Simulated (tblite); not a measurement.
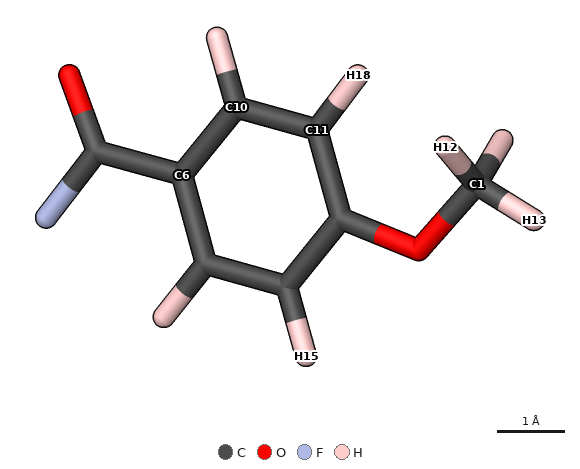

This is the input geometry for a relaxation of C₈H₇FO₂. The picture is a stick view, seen at a tilt.

These are results of GFN2-xTB geometry optimisation, gas phase (tblite 0.8.0), not measurements.

```xyz
18

C    -3.1281   -0.4268   -0.5335
O    -2.2141    0.6582   -0.5843
C    -0.9013    0.3631   -0.2547
C    -0.0430    1.4699   -0.3240
C     1.3133    1.3140   -0.0094
C     1.8014    0.0594    0.3399
C     3.2390   -0.0990    0.6554
O     3.7629   -1.1535    0.9863
F     4.0297    0.9779    0.5894
C     0.9429   -1.0423    0.4071
C    -0.4138   -0.8883    0.1006
H    -3.2195   -0.8406    0.4799
H    -4.1246   -0.0286   -0.7990
H    -2.8685   -1.2008   -1.2612
H    -0.4334    2.4482   -0.5940
H     1.9684    2.1821   -0.0556
H     1.3299   -2.0182    0.6861
H    -1.0499   -1.7683    0.1593
```

### What does the optimiser find from here?

The largest move after the best rigid fit is that of F9, 0.086 Å. By element the largest moves are F 0.086 Å, H 0.068 Å, C 0.063 Å, O 0.046 Å. Among the contacts that change: O2–C3 1.385 → 1.348 Å, C7–O8 1.223 → 1.187 Å, C7–F9 1.338 → 1.373 Å, C4–C5 1.401 → 1.373 Å. Among the angles between lasting bonds that change: C6–C7–F9 118.5° → 112.3°, C6–C7–O8 124.5° → 129.3°, C5–C6–C7 119.4° → 122.5°. The energy falls by 4.44 kcal/mol in 22 geometry steps. The run took 0.17 s on 1 thread of Arm Neoverse V1, on a shared host.

Final geometry:

```xyz
18

C    -3.1245   -0.4268   -0.5299
O    -2.1867    0.6257   -0.5655
C    -0.8999    0.3692   -0.2562
C    -0.0299    1.4665   -0.3113
C     1.3031    1.3197   -0.0161
C     1.8060    0.0647    0.3444
C     3.2076   -0.1531    0.6660
O     3.7597   -1.1541    0.9845
F     3.9489    0.9988    0.5696
C     0.9391   -1.0283    0.3998
C    -0.3989   -0.8837    0.1042
H    -3.2052   -0.8558    0.4730
H    -4.0774    0.0194   -0.8086
H    -2.8699   -1.2134   -1.2462
H    -0.4392    2.4239   -0.5917
H     1.9657    2.1701   -0.0613
H     1.3381   -1.9916    0.6791
H    -1.0453   -1.7448    0.1546
```

After the run, drawn alike:

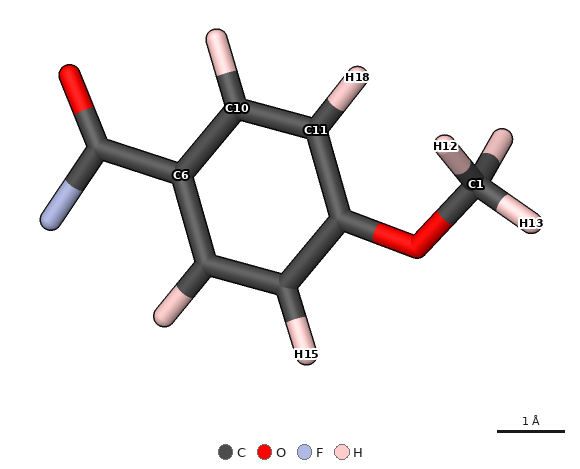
